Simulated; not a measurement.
## Electronic structure of H₂NSSi (doublet) in real space

Input

```
crystal:
  periodic: [false, false, false]
  atoms:
    - { symbol: "N", position_ang: [-1.24741, -0.03089, 0.05848] }
    - { symbol: Si, position_ang: [0.3682, 0.00112, -0.04034] }
    - { symbol: S, position_ang: [1.33876, 0.67024, 1.68775] }
    - { symbol: H, position_ang: [-1.85727, -0.32809, -0.68885] }
    - { symbol: H, position_ang: [1.39772, -0.31238, -1.01704] }
magnetization:
  spin_polarized: true
  initial_magnetization: 1
basis:
  gaussian: { orbitals: def2-SVP }
hamiltonian:
  xc: r2scanh
relax:
  f_tol: 0.02
  max_steps: 50
output:
  orbitals: {}
```

Run with:

```sh
dft run input.yaml --threads 2 --pin off --max-ram 3072MiB --backend cpu --events-out ev --progress --plain --runs-dir out
```

The fields are those of the run's last geometry, not of the input's.

⟨S²⟩ = 0.81, above the pure value of 0.75.

Method: UKS r2SCANh/def2-SVP.

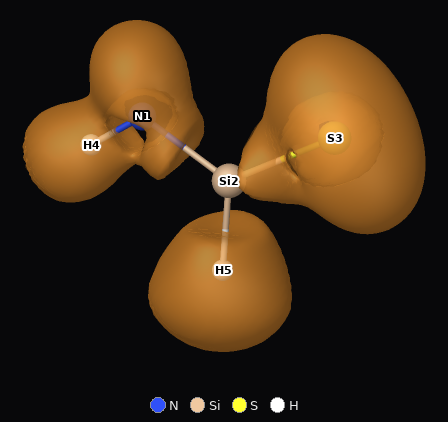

Figure 1. Isosurface of the electron localisation function at 0.75 (orange), seen at a tilt. Core shells and regions of very low density are left out.

Where are the electrons localised?

Answer. At this value the surface marks out one region around a hydrogen nucleus, one region on S in which the atom's valence shell and bonds are merged and one joined region spread over several atoms (H, N), in which their bonds and any lone pairs are merged.


Si–N (1.70 Å): the ELF peaks at about 0.90 between the atoms, as expected for a shared but strongly polarised pair. Si–S (1.98 Å): the ELF peaks at about 0.90 between the atoms, as expected for a covalent bond.

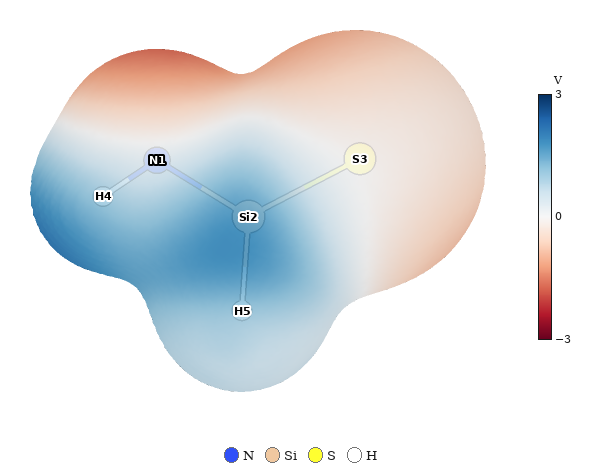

Figure 2. The electrostatic potential painted on the density surface at 0.002 e/bohr³, seen across its widest extent; red is negative and blue positive.

Which sites attract a positive test charge, and which a negative one?

Answer. A positive charge is drawn to the negative regions and a negative charge to the positive ones. The most negative region (about −1.7 V, or −39 kcal/mol for a unit charge) lies over N1, the most positive (about +2.1 V, or +48 kcal/mol for a unit charge) over H4. N1 is a likely acceptor of a hydrogen bond.

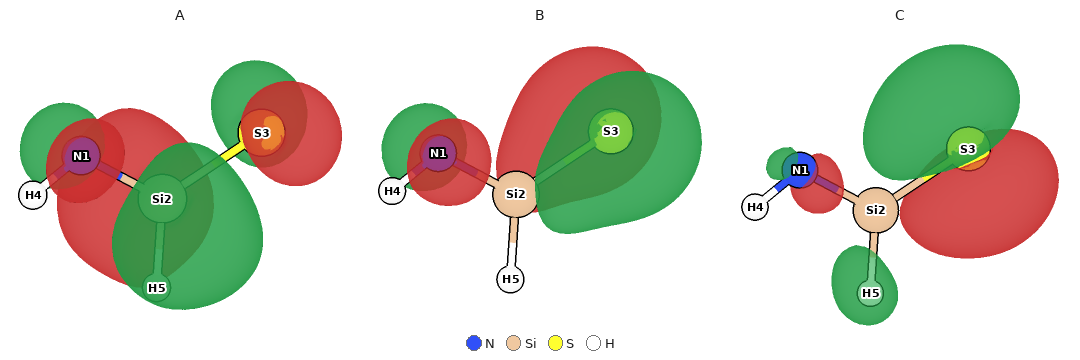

Figure 3. Three frontier orbitals at ±0.1 Å⁻³ᐟ² (green and red are the two phases), in no order.

Which picture is the HOMO−1, the HOMO and the LUMO? All are α orbitals.

Answer. B is the HOMO−1 (α) (−8.02 eV). By Hirshfeld shares it lies mainly on S3 (about 75 %) and N1 (about 10 %); it changes sign across the molecular plane (π type); π-antibonding (a node) across N1–Si2. C is the HOMO (α) (−7.06 eV). Its weight (Hirshfeld) is mainly on S3 (about 80 %); it is symmetric in the molecular plane (an in-plane orbital: σ, lone-pair or in-plane π type); largely a lone pair of S3. A is the LUMO (α) (−1.91 eV). By Hirshfeld shares it lies mainly on Si2 (about 65 %), S3 (about 20 %) and N1 (about 10 %); it changes sign across the molecular plane (π type).

What is the gap between the highest occupied and lowest empty α orbitals?

Answer. 5.15 eV between the orbital energies.

The r2SCANh/def2-SVP relaxation behind this (5 atoms in its input) needed 33 s on 2 threads of AMD EPYC 7R43 (Zen 3), with a peak memory of 0.21 GiB. The host was shared, and the program was a development build.
